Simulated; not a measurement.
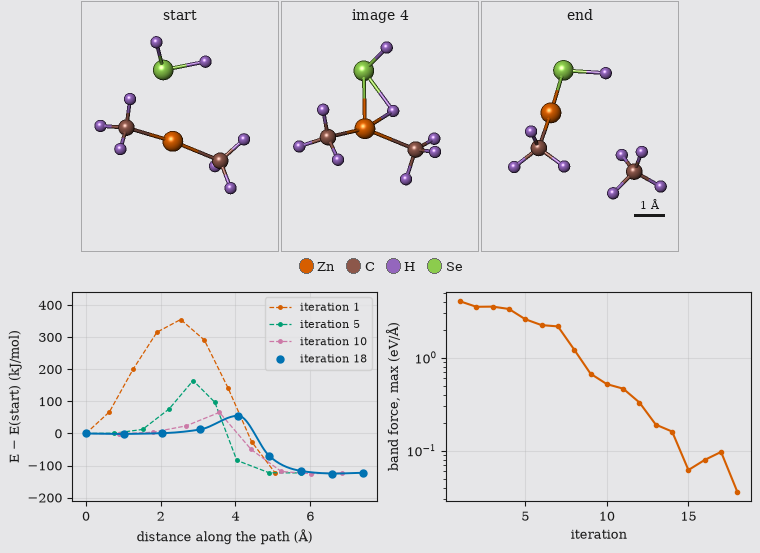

A search for the minimum-energy path of C2H8SeZn, made up of C₂H₆Zn and H₂Se by the nudged elastic band. Images are numbered from 0 (start) to 8 (end). The plot follows the band through its iterations. A ball-and-stick model, seen at a tilt.

Theory: RKS r2SCAN-D4/def2-SVP.

The input:
```yaml
crystal:
  periodic: [false, false, false]
  atoms:
    - {symbol: Zn, position_ang: [-0.682636, -0.088307, 0.227729]}
    - {symbol: C, position_ang: [-0.686904, 1.603311, 1.201980]}
    - {symbol: C, position_ang: [-0.937835, -1.772589, -0.725624]}
    - {symbol: H, position_ang: [2.496447, 1.322490, -0.439600]}
    - {symbol: Se, position_ang: [2.455782, -0.112429, -0.136913]}
    - {symbol: H, position_ang: [-1.687582, 1.876660, 1.546644]}
    - {symbol: H, position_ang: [-0.320995, 2.418086, 0.569743]}
    - {symbol: H, position_ang: [-0.035969, 1.549876, 2.079683]}
    - {symbol: H, position_ang: [-0.619038, -1.682907, -1.768559]}
    - {symbol: H, position_ang: [-0.347992, -2.572625, -0.268584]}
    - {symbol: H, position_ang: [-1.983933, -2.089699, -0.726204]}
    - {symbol: H, position_ang: [2.350756, -0.452067, -1.560296]}
basis:
  gaussian: {orbitals: def2-SVP}
hamiltonian: {xc: r2scan, dispersion: d4}
neb:
  images: 7
  climbing: true
  max_iterations: 60
  initial_path: idpp
  max_displacement: 0.1
  final_atoms:
    - {symbol: Zn, position_ang: [0.763466, -1.139370, -0.857495]}
    - {symbol: C, position_ang: [-0.191050, 1.691511, 1.080748]}
    - {symbol: C, position_ang: [-0.977573, -1.918215, -0.514498]}
    - {symbol: H, position_ang: [0.877422, 1.482764, 1.021132]}
    - {symbol: Se, position_ang: [2.854284, -0.273567, -1.284004]}
    - {symbol: H, position_ang: [-0.604034, 1.802413, 0.077458]}
    - {symbol: H, position_ang: [-0.346323, 2.616911, 1.634677]}
    - {symbol: H, position_ang: [-0.696573, 0.874048, 1.594665]}
    - {symbol: H, position_ang: [-1.400507, -2.338166, -1.429242]}
    - {symbol: H, position_ang: [-0.900248, -2.715161, 0.228267]}
    - {symbol: H, position_ang: [-1.662535, -1.158100, -0.133226]}
    - {symbol: H, position_ang: [2.283768, 1.074729, -1.418482]}
```

Launched with:
```bash
dft run in.yaml --threads 4 --pin off --events-out ev --progress --plain --max-ram 41984MiB --backend cpu
```

How did the profile develop, and is the result final?

The run is converged, with reservations. The band converged in 18 iterations. The largest component of the band force went from 4.1 to 0.036 eV/Å. The climbing image converged on the top of the path. The largest force component is 0.47 eV/Å at the start and 0.43 eV/Å at the end; unless such forces sit on atoms held in place, that end is no minimum, and the barrier measured from it can be far off. The first iteration put the highest image at 355.0 kJ/mol. Forward barrier 55.4 kJ/mol, backward barrier 178.3 kJ/mol, with image 4 at the top; the reaction energy is −122.9 kJ/mol. Image 7 lies below both ends, at −124.7 kJ/mol, so an end isn't at the bottom of its valley.

Limits of the set-up: the start holds two separate molecules, 3.2 Å apart at their closest, whose relative position is a soft coordinate.

The run took roughly 19 core-minutes on a shared host.

Hardware: 4 threads of AMD EPYC 7R13. The machine was shared, and the program was a development build.
